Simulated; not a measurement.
Geometry relaxation, with input and output: Zn₃₀CaSe₃₂ (part 1 of 2)

- system: Zn₃₀CaSe₃₂ (defect cell, 63 atoms in the cell)
- method: DFT, PBEsol, PAW, plane waves

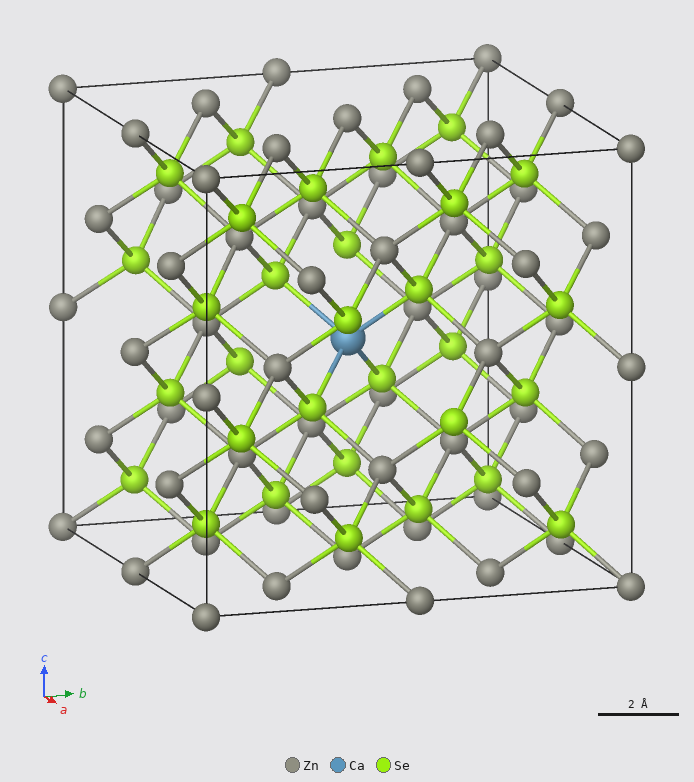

*The starting structure (ball-and-stick view of the cell of the calculation, seen slightly off an axis). An atom can appear more than once, as a periodic image.*

Input:
```yaml
crystal:
  lattice:
    - [11.266746, 0.000000, 0.000000]
    - [0.000000, 11.266746, 0.000000]
    - [0.000000, 0.000000, 11.266746]
  atoms:
    - { symbol: Zn, position: [0.999928, 0.998100, 0.999062] }
    - { symbol: Zn, position: [0.000393, 0.999097, 0.500566] }
    - { symbol: Zn, position: [0.003432, 0.500530, 0.002339] }
    - { symbol: Zn, position: [0.499191, 0.000761, 0.999818] }
    - { symbol: Zn, position: [0.504367, 0.997517, 0.502467] }
    - { symbol: Zn, position: [0.499903, 0.499313, 0.000020] }
    - { symbol: Zn, position: [0.253524, 0.249471, 0.000515] }
    - { symbol: Zn, position: [0.249544, 0.252143, 0.499349] }
    - { symbol: Zn, position: [0.249400, 0.748848, 0.997596] }
    - { symbol: Zn, position: [0.250747, 0.748563, 0.500685] }
    - { symbol: Zn, position: [0.747993, 0.249290, 0.000435] }
    - { symbol: Zn, position: [0.751923, 0.250345, 0.499691] }
    - { symbol: Zn, position: [0.749903, 0.751637, 0.996773] }
    - { symbol: Zn, position: [0.750324, 0.746907, 0.499181] }
    - { symbol: Zn, position: [0.250312, 0.998656, 0.250312] }
    - { symbol: Zn, position: [0.252442, 0.997942, 0.754194] }
    - { symbol: Zn, position: [0.253848, 0.498215, 0.252600] }
    - { symbol: Zn, position: [0.250201, 0.500979, 0.749834] }
    - { symbol: Zn, position: [0.747830, 0.997109, 0.249944] }
    - { symbol: Zn, position: [0.749125, 0.000546, 0.749065] }
    - { symbol: Zn, position: [0.745858, 0.498955, 0.248245] }
    - { symbol: Zn, position: [0.751394, 0.501713, 0.750194] }
    - { symbol: Zn, position: [0.999901, 0.253715, 0.249616] }
    - { symbol: Zn, position: [0.999858, 0.246648, 0.751159] }
    - { symbol: Zn, position: [0.998759, 0.753199, 0.252365] }
    - { symbol: Zn, position: [0.996816, 0.752152, 0.752573] }
    - { symbol: Zn, position: [0.499060, 0.252213, 0.250562] }
    - { symbol: Zn, position: [0.498890, 0.245703, 0.747312] }
    - { symbol: Zn, position: [0.498001, 0.751136, 0.246748] }
    - { symbol: Zn, position: [0.501697, 0.749510, 0.747337] }
    - { symbol: Ca, position: [0.499505, 0.501275, 0.498370] }
    - { symbol: Se, position: [0.124344, 0.124967, 0.123388] }
    - { symbol: Se, position: [0.125688, 0.128043, 0.624490] }
    - { symbol: Se, position: [0.126410, 0.624506, 0.127433] }
    - { symbol: Se, position: [0.127285, 0.624494, 0.625662] }
    - { symbol: Se, position: [0.623271, 0.125238, 0.125479] }
    - { symbol: Se, position: [0.623496, 0.126326, 0.620564] }
    - { symbol: Se, position: [0.626659, 0.624270, 0.125223] }
    - { symbol: Se, position: [0.624149, 0.626062, 0.625967] }
    - { symbol: Se, position: [0.378658, 0.372252, 0.123943] }
    - { symbol: Se, position: [0.372935, 0.372754, 0.623660] }
    - { symbol: Se, position: [0.375383, 0.872340, 0.123970] }
    - { symbol: Se, position: [0.375986, 0.875177, 0.624884] }
    - { symbol: Se, position: [0.876053, 0.376121, 0.127829] }
    - { symbol: Se, position: [0.871971, 0.375381, 0.624519] }
    - { symbol: Se, position: [0.877695, 0.875190, 0.124239] }
    - { symbol: Se, position: [0.869367, 0.875240, 0.623729] }
    - { symbol: Se, position: [0.369576, 0.126862, 0.372506] }
    - { symbol: Se, position: [0.371796, 0.124765, 0.874308] }
    - { symbol: Se, position: [0.375964, 0.622793, 0.371358] }
    - { symbol: Se, position: [0.377843, 0.624708, 0.878355] }
    - { symbol: Se, position: [0.874570, 0.123532, 0.372047] }
    - { symbol: Se, position: [0.877435, 0.124373, 0.876595] }
    - { symbol: Se, position: [0.873595, 0.624344, 0.375250] }
    - { symbol: Se, position: [0.874714, 0.625113, 0.874677] }
    - { symbol: Se, position: [0.123221, 0.373496, 0.375980] }
    - { symbol: Se, position: [0.123808, 0.374492, 0.876475] }
    - { symbol: Se, position: [0.126873, 0.873665, 0.376423] }
    - { symbol: Se, position: [0.121953, 0.872999, 0.875385] }
    - { symbol: Se, position: [0.623946, 0.375728, 0.373708] }
    - { symbol: Se, position: [0.624965, 0.376579, 0.874895] }
    - { symbol: Se, position: [0.625609, 0.876129, 0.373700] }
    - { symbol: Se, position: [0.624748, 0.874415, 0.873165] }
  symmetry: { detect: false }
kpoints:
  mp_grid: { grid: [1, 1, 1], shift: [0.25, 0.25, 0.25] }
hamiltonian:
  xc: pbesol
scf:
  occupations: { method: fermi_dirac, width: 0.01 }
relax:
  f_tol: 0.03
  max_steps: 80
  escape_saddle: false
  adjacent_minimum: "off"
output:
  forces: true
  eigenvalues: true
  populations: true
```

Launch command:
```bash
dft run in.yaml --threads 4 --pin off --max-ram 61750MiB --runs-dir r --events-out ev --progress --plain --backend cuda --devices 0, --max-vram 37GiB
```

What the program printed:
```
Pseudopotentials: kind: paw
Functional definition: PBEsol
  exchange = pbesol_x
  correlation = pbesol_c
Crystal: 63 atoms, lattice volume = 1430.196 Å³
Basis set: ecut = 420 eV, 28017 PW (Γ), exchange–correlation on 160×160×160 points (8 copies of the dense FFT grid, shifted against one another)
Bands: 530, of which v1, the nominal top of the filled ones, is band 441 counted from 1 (440 counted from 0)
Symmetry: 1 space group operations
k-points: 1
Non-local potential: Zn, projectors of the file, l = 0: 2, l = 1: 2, l = 2: 3, l = 3: 1
Non-local potential: Ca, projectors of the file, l = 0: 3, l = 1: 2, l = 2: 2
Non-local potential: Se, projectors of the file, l = 0: 2, l = 1: 2, l = 2: 3, l = 3: 1
PAW form: soft (Blöchl's): semilocal exchange-correlation on the pseudo side does not see the compensation charge
PAW frozen core: Zn, regenerated for the run's functional, and the local potential with it (the file was generated under x = pbe(κ = 0.804, μ = 0.2195149727645171), c = pbe(β = 0.06672455060314922))
PAW frozen core: Ca, regenerated for the run's functional, and the local potential with it (the file was generated under x = pbe(κ = 0.804, μ = 0.2195149727645171), c = pbe(β = 0.06672455060314922))
PAW frozen core: Se, regenerated for the run's functional, and the local potential with it (the file was generated under x = pbe(κ = 0.804, μ = 0.2195149727645171), c = pbe(β = 0.06672455060314922))
PAW one-centre angular grid: Zn, 590 points (default); XC on 64 Gauss nodes
PAW one-centre angular grid: Ca, 110 points (default); XC on 64 Gauss nodes
PAW one-centre angular grid: Se, 590 points (default); XC on 64 Gauss nodes
Initial density: superposition of atomic densities (neutral atoms: chi_scale 0, normalization atom), corrected by the library's trained network
Initial wavefunctions: pseudopotential atomic-orbital guess
Functional: x = pbesol(κ = 0.804, μ = 0.12345679012345678), c = pbesol(β = 0.046)
SCF iter   1: F=—  HF=-273835.020043 eV  |F-HF|=—  |Δ(HF+E_count)|=         —  Δρ=6.39e-3  dr2=1.74e0  ethr=1.77e-3  ⟨swp⟩=6.0  Hψ=2086  notcnv=0  defer=20
preconditioner: auto → LDOS  [metal: Δε(μ)=0.010 eV  Ē_g=10.990 eV  σ=0.010 eV  W_gap=0.26  n_scr=388 (ndim 8)  ℏωp=23.2 eV  f_vac=0.115  D(μ)=93.50/eV (n_scr^D=1020)  β→1.0]
SCF iter   2: F=—  HF=-273834.966286 eV  |F-HF|=—  |Δ(HF+E_count)|=   5.38e-2  Δρ=6.68e-3  dr2=1.31e0  ethr=1.97e-4  ⟨swp⟩=2.0  Hψ=861  notcnv=0  defer=83
SCF iter   3: F=—  HF=-273834.868434 eV  |F-HF|=—  |Δ(HF+E_count)|=   9.79e-2  Δρ=4.42e-3  dr2=1.07e0  ethr=1.48e-4  ⟨swp⟩=3.0  Hψ=699  notcnv=0  defer=83
SCF iter   4: F=—  HF=-273834.831842 eV  |F-HF|=—  |Δ(HF+E_count)|=   3.66e-2  Δρ=3.91e-3  dr2=8.76e-1  ethr=1.22e-4  ⟨swp⟩=2.0  Hψ=452  notcnv=0  defer=83
SCF iter   5: F=—  HF=-273834.770165 eV  |F-HF|=—  |Δ(HF+E_count)|=   6.17e-2  Δρ=3.05e-3  dr2=4.47e-1  ethr=9.94e-5  ⟨swp⟩=2.0  Hψ=722  notcnv=0  defer=83
SCF iter   6: F=—  HF=-273834.745446 eV  |F-HF|=—  |Δ(HF+E_count)|=   2.47e-2  Δρ=2.13e-3  dr2=2.44e-1  ethr=5.07e-5  ⟨swp⟩=2.0  Hψ=575  notcnv=0  defer=83
SCF iter   7: F=—  HF=-273834.738942 eV  |F-HF|=—  |Δ(HF+E_count)|=   6.50e-3  Δρ=1.85e-3  dr2=1.89e-1  ethr=2.76e-5  ⟨swp⟩=2.0  Hψ=560  notcnv=0  defer=83
SCF iter   8: F=—  HF=-273834.724711 eV  |F-HF|=—  |Δ(HF+E_count)|=   1.42e-2  Δρ=1.36e-3  dr2=1.25e-1  ethr=2.15e-5  ⟨swp⟩=2.0  Hψ=469  notcnv=0  defer=83
SCF iter   9: F=—  HF=-273834.715510 eV  |F-HF|=—  |Δ(HF+E_count)|=   9.20e-3  Δρ=8.79e-4  dr2=4.20e-2  ethr=1.42e-5  ⟨swp⟩=2.0  Hψ=469  notcnv=0  defer=83
SCF iter  10: F=—  HF=-273834.707924 eV  |F-HF|=—  |Δ(HF+E_count)|=   7.59e-3  Δρ=8.08e-4  dr2=2.69e-2  ethr=4.76e-6  ⟨swp⟩=2.0  Hψ=732  notcnv=0  defer=83
SCF iter  11: F=—  HF=-273834.706811 eV  |F-HF|=—  |Δ(HF+E_count)|=   1.11e-3  Δρ=4.85e-4  dr2=1.06e-2  ethr=3.05e-6  ⟨swp⟩=2.0  Hψ=592  notcnv=0  defer=83
SCF iter  12: F=—  HF=-273834.705655 eV  |F-HF|=—  |Δ(HF+E_count)|=   1.16e-3  Δρ=3.35e-4  dr2=3.64e-3  ethr=1.20e-6  ⟨swp⟩=2.0  Hψ=595  notcnv=0  defer=83
SCF iter  13: F=—  HF=-273834.705175 eV  |F-HF|=—  |Δ(HF+E_count)|=   4.80e-4  Δρ=2.03e-4  dr2=1.65e-3  ethr=4.13e-7  ⟨swp⟩=2.0  Hψ=694  notcnv=0  defer=83
SCF iter  14: F=—  HF=-273834.704964 eV  |F-HF|=—  |Δ(HF+E_count)|=   2.12e-4  Δρ=1.28e-4  dr2=5.65e-4  ethr=1.87e-7  ⟨swp⟩=2.0  Hψ=694  notcnv=0  defer=83
SCF iter  15: F=—  HF=-273834.704904 eV  |F-HF|=—  |Δ(HF+E_count)|=   5.96e-5  Δρ=9.53e-5  dr2=2.63e-4  ethr=6.40e-8  ⟨swp⟩=2.0  Hψ=693  notcnv=0  defer=83
SCF iter  16: F=—  HF=-273834.704858 eV  |F-HF|=—  |Δ(HF+E_count)|=   4.60e-5  Δρ=5.97e-5  dr2=1.37e-4  ethr=2.98e-8  ⟨swp⟩=2.0  Hψ=693  notcnv=0  defer=83
SCF iter  17: F=—  HF=-273834.704844 eV  |F-HF|=—  |Δ(HF+E_count)|=   1.37e-5  Δρ=3.92e-5  dr2=6.57e-5  ethr=1.56e-8  ⟨swp⟩=2.0  Hψ=591  notcnv=0  defer=83
SCF iter  18: F=—  HF=-273834.704838 eV  |F-HF|=—  |Δ(HF+E_count)|=   5.84e-6  Δρ=2.72e-5  dr2=3.13e-5  ethr=7.45e-9  ⟨swp⟩=2.0  Hψ=558  notcnv=0  defer=83
SCF iter  19: F=-273834.704818 eV  HF=-273834.704835 eV  |F-HF|=1.72e-5  |Δ(HF+E_count)|=   3.47e-6  Δρ=2.39e-5  dr2=1.77e-5  ethr=2.55e-9  ⟨swp⟩=10.0  Hψ=2847  notcnv=0
SCF 1 converged in 19 iterations: F = -273834.704818 eV  dr2 = 1.77e-5
relax step   1: F+E_penalty+E_count = -273834.70481778 eV  Δ(F+E_penalty+E_count) = +0.000e0 eV  max|allowed force component| = 2.128e0 eV/Å  Δτ_max = 0.0000 Å  (19 SCF iters, dr2 threshold 2.25e-5 eV, accepted)
Initial density: handed on by an earlier stage of this run
Initial wavefunctions: those handed on with the density
preconditioner: auto → LDOS  [metal: Δε(μ)=0.011 eV  Ē_g=11.046 eV  σ=0.010 eV  W_gap=0.27  n_scr=388 (ndim 8)  ℏωp=23.2 eV  f_vac=0.103  D(μ)=92.86/eV (n_scr^D=948)  β→1.0]
relax step   2: F+E_penalty+E_count = -273836.33594901 eV  Δ(F+E_penalty+E_count) = -1.631e0 eV  max|allowed force component| = 5.931e-1 eV/Å  Δτ_max = 0.1949 Å  (12 SCF iters, dr2 threshold 1.00e-4 eV, accepted)
preconditioner: auto → LDOS  [metal: Δε(μ)=0.007 eV  Ē_g=11.027 eV  σ=0.010 eV  W_gap=0.16  n_scr=388 (ndim 8)  ℏωp=23.2 eV  f_vac=0.100  D(μ)=97.36/eV (n_scr^D=1020)  β→1.0]
SCF iter  13: F=-273836.720610 eV  HF=-273836.720622 eV  |F-HF|=1.20e-5  |Δ(HF+E_count)|=   1.99e-6  Δρ=1.63e-5  dr2=1.26e-5  ethr=2.49e-9  ⟨swp⟩=10.0  Hψ=2019  notcnv=0
SCF 3 converged in 13 iterations: F = -273836.720610 eV  dr2 = 1.26e-5
  greatest PAW one-centre occupation: 1.000 electrons in one spin orbital (limit 2), on the Se atom at site 53 (counted from 0), in its partial waves of l = 2
relax step   3: F+E_penalty+E_count = -273836.72061013 eV  Δ(F+E_penalty+E_count) = -3.847e-1 eV  max|allowed force component| = 8.084e-2 eV/Å  Δτ_max = 0.1950 Å  (13 SCF iters, dr2 threshold 2.20e-5 eV, accepted)
SCF iter   1: F=—  HF=-273836.733655 eV  |F-HF|=—  |Δ(HF+E_count)|=         —  Δρ=1.04e-3  dr2=1.04e-2  ethr=1.03e-5  ⟨swp⟩=4.0  Hψ=916  notcnv=0  defer=83
preconditioner: auto → LDOS  [metal: Δε(μ)=0.003 eV  Ē_g=11.009 eV  σ=0.010 eV  W_gap=0.08  n_scr=388 (ndim 8)  ℏωp=23.2 eV  f_vac=0.100  D(μ)=99.32/eV (n_scr^D=1044)  β→1.0]
SCF iter   2: F=—  HF=-273836.730901 eV  |F-HF|=—  |Δ(HF+E_count)|=   2.75e-3  Δρ=5.29e-4  dr2=5.62e-3  ethr=1.18e-6  ⟨swp⟩=2.0  Hψ=1031  notcnv=0  defer=83
SCF iter   3: F=—  HF=-273836.730324 eV  |F-HF|=—  |Δ(HF+E_count)|=   5.76e-4  Δρ=8.24e-5  dr2=2.98e-4  ethr=6.37e-7  ⟨swp⟩=2.0  Hψ=780  notcnv=0  defer=83
SCF iter   4: F=—  HF=-273836.729030 eV  |F-HF|=—  |Δ(HF+E_count)|=   1.29e-3  Δρ=8.71e-5  dr2=1.76e-4  ethr=3.38e-8  ⟨swp⟩=2.0  Hψ=728  notcnv=0  defer=83
SCF iter   5: F=—  HF=-273836.729011 eV  |F-HF|=—  |Δ(HF+E_count)|=   1.97e-5  Δρ=4.05e-5  dr2=1.00e-4  ethr=2.00e-8  ⟨swp⟩=2.0  Hψ=597  notcnv=0  defer=83
SCF iter   6: F=—  HF=-273836.730588 eV  |F-HF|=—  |Δ(HF+E_count)|=   1.58e-3  Δρ=3.45e-5  dr2=4.98e-5  ethr=1.14e-8  ⟨swp⟩=2.0  Hψ=728  notcnv=0  defer=83
SCF iter   7: F=—  HF=-273836.730417 eV  |F-HF|=—  |Δ(HF+E_count)|=   1.71e-4  Δρ=1.80e-5  dr2=1.86e-5  ethr=5.65e-9  ⟨swp⟩=2.0  Hψ=728  notcnv=0  defer=83
SCF iter   8: F=—  HF=-273836.730415 eV  |F-HF|=—  |Δ(HF+E_count)|=   1.70e-6  Δρ=1.48e-5  dr2=8.07e-6  ethr=2.11e-9  ⟨swp⟩=2.0  Hψ=568  notcnv=0  defer=83
SCF iter   9: F=—  HF=-273836.730414 eV  |F-HF|=—  |Δ(HF+E_count)|=   8.67e-7  Δρ=9.98e-6  dr2=3.76e-6  ethr=9.15e-10  ⟨swp⟩=2.0  Hψ=694  notcnv=0  defer=83
SCF iter  10: F=—  HF=-273836.730414 eV  |F-HF|=—  |Δ(HF+E_count)|=   4.28e-7  Δρ=7.08e-6  dr2=1.79e-6  ethr=4.26e-10  ⟨swp⟩=2.0  Hψ=694  notcnv=0  defer=83
SCF iter  11: F=—  HF=-273836.730413 eV  |F-HF|=—  |Δ(HF+E_count)|=   1.65e-7  Δρ=5.09e-6  dr2=9.63e-7  ethr=2.02e-10  ⟨swp⟩=2.0  Hψ=654  notcnv=0  defer=83
SCF iter  12: F=—  HF=-273836.730413 eV  |F-HF|=—  |Δ(HF+E_count)|=   6.87e-8  Δρ=3.63e-6  dr2=5.12e-7  ethr=1.09e-10  ⟨swp⟩=2.0  Hψ=694  notcnv=0  defer=83
SCF iter  13: F=—  HF=-273836.730413 eV  |F-HF|=—  |Δ(HF+E_count)|=   4.58e-8  Δρ=2.73e-6  dr2=2.61e-7  ethr=5.81e-11  ⟨swp⟩=2.0  Hψ=693  notcnv=0  defer=83
SCF iter  14: F=—  HF=-273836.730413 eV  |F-HF|=—  |Δ(HF+E_count)|=   2.57e-8  Δρ=1.64e-6  dr2=1.47e-7  ethr=2.96e-11  ⟨swp⟩=2.0  Hψ=693  notcnv=0  defer=83
SCF iter  15: F=-273836.730413 eV  HF=-273836.730413 eV  |F-HF|=7.50e-8  |Δ(HF+E_count)|=   1.12e-8  Δρ=1.17e-6  dr2=7.91e-8  ethr=1.13e-11  ⟨swp⟩=9.0  Hψ=2034  notcnv=0
SCF 4 converged in 15 iterations: F = -273836.730413 eV  dr2 = 7.91e-8
relax step   4: F+E_penalty+E_count = -273836.73041315 eV  Δ(F+E_penalty+E_count) = -9.803e-3 eV  max|allowed force component| = 2.841e-2 eV/Å  Δτ_max = 0.0250 Å  (15 SCF iters, accepted)
```

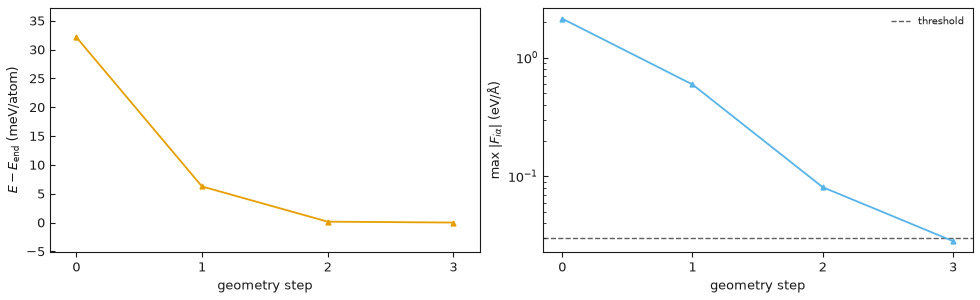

*Progress of the relaxation, step by step (the first geometry is step 0 here and step 1 in the log).*

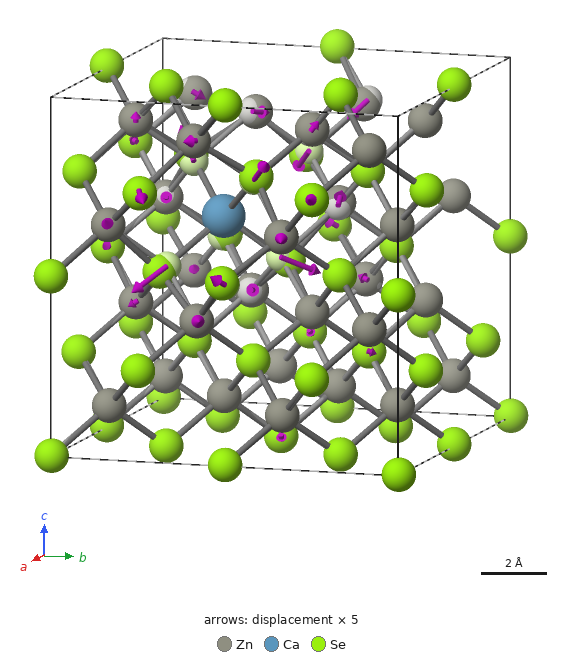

*Start (faint) and end (solid) with the displacements as pink arrows, magnified 5 times (ball-and-stick view of the cell of the calculation (origin shifted), seen slightly off an axis).*

After 3 geometry steps the energy has fallen by 32.2 meV per atom. Largest force component: 2.1 eV/Å at the start, 0.028 eV/Å at the end. The atom that moves furthest is Se50 (0.31 Å). Largest moves by element: Se 0.31 Å, Zn 0.19 Å, Ca 0.03 Å. The lattice vectors keep their values. Distances before and after: Ca31–Se50 2.421 → 2.732 Å, Ca31–Se60 2.437 → 2.730 Å, Ca31–Se39 2.453 → 2.744 Å, Ca31–Se41 2.474 → 2.735 Å. Among the angles that change: Se35–Zn26–Se59 108.1° → 118.4°, Zn10–Se50–Zn29 108.7° → 117.8°, Se41–Zn18–Se57 108.7° → 99.7°. (Atoms are counted from 1 in the order of the input.)

Run time: the PBEsol relaxation behind this (63 atoms in its input) took 19 s on one NVIDIA H100 GPU, with 4 threads of AMD EPYC 7R13. The host was shared, so the time is rough. The program was a development build.
